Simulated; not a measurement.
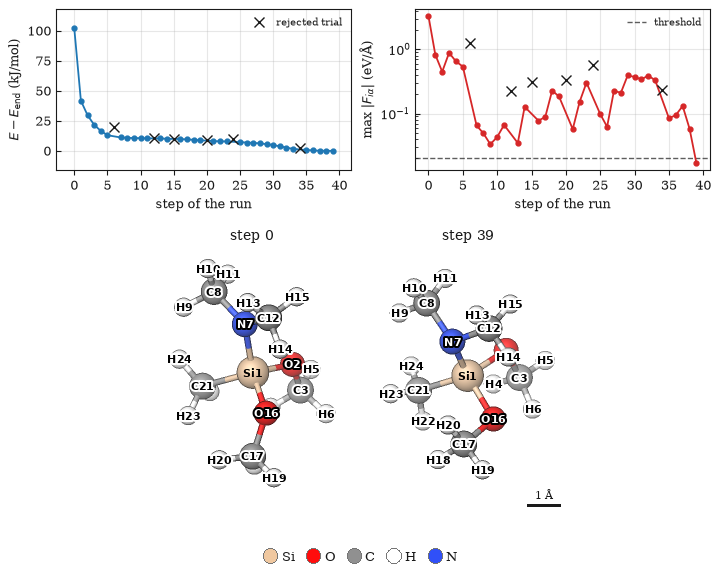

First and last geometry of a relaxation of C5H15NO2Si, with the history of the run. A ball-and-stick model, seen from a free direction.

The run prepares the start of a later molecular dynamics calculation, from a guessed geometry.

Level of theory: RKS r2SCAN/STO-3G.

Input file:
```yaml
crystal:
  periodic: [false, false, false]
  atoms:
    - { symbol: Si, position_ang: [0.0, 0.0, 0.0] }
    - { symbol: O, position_ang: [0.0, 0.0, 1.68] }
    - { symbol: C, position_ang: [-1.1112, -0.3437, 2.4945] }
    - { symbol: H, position_ang: [-1.814, -0.9775, 1.9143] }
    - { symbol: H, position_ang: [-0.7584, -0.9037, 3.3856] }
    - { symbol: H, position_ang: [-1.6313, 0.5809, 2.8212] }
    - { symbol: "N", position_ang: [1.7163, 0.0, -0.6061] }
    - { symbol: C, position_ang: [2.4072, -1.273, -0.8567] }
    - { symbol: H, position_ang: [1.7433, -1.947, -1.4373] }
    - { symbol: H, position_ang: [3.3364, -1.083, -1.4334] }
    - { symbol: H, position_ang: [2.6645, -1.7518, 0.1112] }
    - { symbol: C, position_ang: [2.4114, 1.273, -0.8449] }
    - { symbol: H, position_ang: [3.0382, 1.1875, -1.757] }
    - { symbol: H, position_ang: [1.6647, 2.0824, -0.9844] }
    - { symbol: H, position_ang: [3.0569, 1.5118, 0.0259] }
    - { symbol: O, position_ang: [-0.7913, 1.3709, -0.5594] }
    - { symbol: C, position_ang: [-2.1512, 1.4177, -0.9653] }
    - { symbol: H, position_ang: [-2.7687, 0.8215, -0.2614] }
    - { symbol: H, position_ang: [-2.5023, 2.4707, -0.9639] }
    - { symbol: H, position_ang: [-2.2473, 0.9975, -1.9882] }
    - { symbol: C, position_ang: [-0.8808, -1.5259, -0.6227] }
    - { symbol: H, position_ang: [-1.3804, -2.0377, 0.2261] }
    - { symbol: H, position_ang: [-1.6409, -1.2332, -1.3768] }
    - { symbol: H, position_ang: [-0.1449, -2.2146, -1.0879] }
basis:
  gaussian: { orbitals: STO-3G }
hamiltonian:
  xc: r2scan
relax:
  f_tol: 0.02
  max_steps: 40
```

Command:
```bash
dft run input.yaml --threads 2 --pin off --max-ram 3072MiB --backend cpu --events-out ev --progress --plain --runs-dir out
```

### What do the curves and the structures tell?

It converged. The atom that moves furthest after the best rigid fit is H20 (1.44 Å). By element the largest moves are H 1.44 Å, O 0.69 Å, N 0.62 Å, C 0.58 Å, Si 0.25 Å. Among the contacts that change: Si1–N7 1.820 → 1.769 Å, O16–C17 1.420 → 1.460 Å, Si1–O16 1.679 → 1.716 Å, N7–C12 1.470 → 1.497 Å. Bond angles that change, for instance: Si1–O16–C17 125.0° → 110.1°, C8–N7–C12 120.0° → 109.8°, Si1–N7–C12 120.0° → 113.5°. Among other motions, groups turn about Si1–O16 by about 80°, Si1–C21 by about 75°, O2–C3 by about 40°. The energy falls by 102.0 kJ/mol in 33 accepted moves (39 points after the start). Largest force component: 3.3 eV/Å at the start, 0.017 eV/Å at the end. The line search rejected the trial steps at points 6, 12, 15, 20, 24, 34 of the run, counted from 0.

```csv
step,"E − E(0), kJ/mol","largest force component, eV/Å",note
0,0.00,3.2824,
1,-60.27,0.8196,
2,-72.30,0.4478,
3,-80.36,0.8806,
4,-85.37,0.6481,
5,-88.99,0.5383,
6,-81.80,1.2692,rejected
7,-90.87,0.0653,
8,-91.19,0.0491,
9,-91.37,0.0333,
10,-91.48,0.0431,
12,-91.54,0.2278,rejected
13,-91.70,0.0348,
15,-91.94,0.3105,rejected
16,-92.17,0.0775,
18,-92.81,0.2271,
19,-93.24,0.1845,
21,-93.83,0.0572,
22,-94.12,0.1520,
24,-91.78,0.5765,rejected
25,-94.77,0.0981,
27,-95.38,0.2266,
28,-95.78,0.2098,
30,-97.19,0.3707,
31,-98.23,0.3406,
33,-100.38,0.3288,
34,-100.01,0.2334,rejected
36,-101.67,0.0945,
37,-101.91,0.1310,
39,-102.03,0.0169,
```

Limits of the set-up: STO-3G is a minimal basis, so the numbers are rough.

The r2SCAN/STO-3G relaxation behind this (24 atoms in its input) took 6 min of wall time on 2 threads of Arm Neoverse V1, with a peak memory of 0.22 GiB. The host was shared, and the program was a development build.
